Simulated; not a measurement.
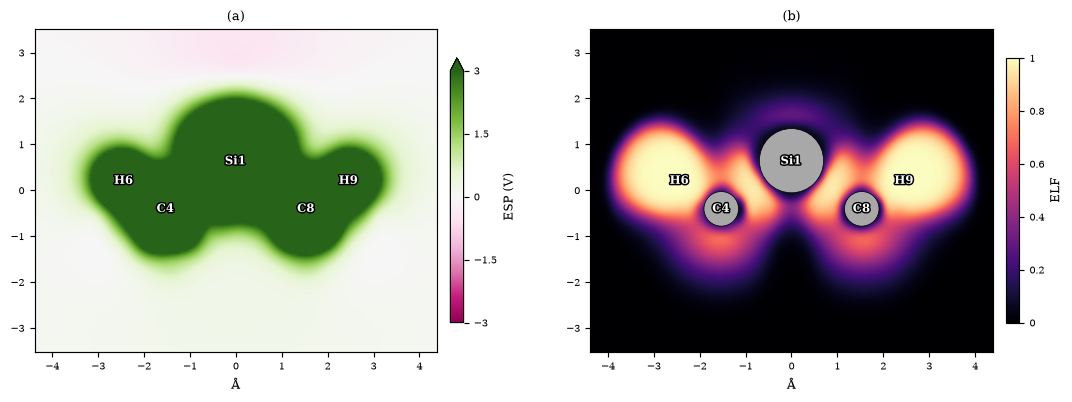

The picture shows: C₂H₇FSi. (a) molecular electrostatic potential; (b) electron localisation function on the plane of atoms C4, Si1 and C8. Grey discs cover the atomic cores in the ELF map.

The calculation used RKS LDA/6-31G*.

```yaml
atoms:
  - { symbol: Si, position_ang: [-0.0728, -0.0059, 0.2288] }
  - { symbol: H, position_ang: [-0.4735, 0.0265, 1.6815] }
  - { symbol: F, position_ang: [1.5437, -0.0572, 0.1870] }
  - { symbol: C, position_ang: [-0.6550, 1.5324, -0.6303] }
  - { symbol: H, position_ang: [-1.7576, 1.6067, -0.5633] }
  - { symbol: H, position_ang: [-0.2286, 2.4435, -0.1753] }
  - { symbol: H, position_ang: [-0.3812, 1.5235, -1.7018] }
  - { symbol: C, position_ang: [-0.7481, -1.5272, -0.5916] }
  - { symbol: H, position_ang: [-0.4177, -2.4500, -0.0839] }
  - { symbol: H, position_ang: [-1.8548, -1.5076, -0.5725] }
  - { symbol: H, position_ang: [-0.4300, -1.5847, -1.6489] }
```

Q: Interpret the plot.

A:
- The plane passes through Si, C and H nuclei.
- C–Si (1.86 Å): the ELF peaks at about 0.95 between the atoms, as expected for a shared electron pair.
- C–H (1.10 Å): the ELF climbs to about 1 towards the hydrogen, as it does in any bond to H: an ordinary covalent bond to hydrogen.
- Outside the dense part of the molecule the potential is most negative (−0.5 V) near F3, which lies off the plane.

The LDA/6-31G* relaxation behind this (11 atoms in its input) needed 20 s of wall time on 2 threads of Intel Xeon Platinum 8488C (Sapphire Rapids), with a peak memory of 0.14 GiB. The command was `dft run input.yaml --threads 2 --pin off --max-ram 3072MiB --backend cpu --events-out ev --progress --plain --runs-dir out`. The host was shared with other jobs. The program was a development build.
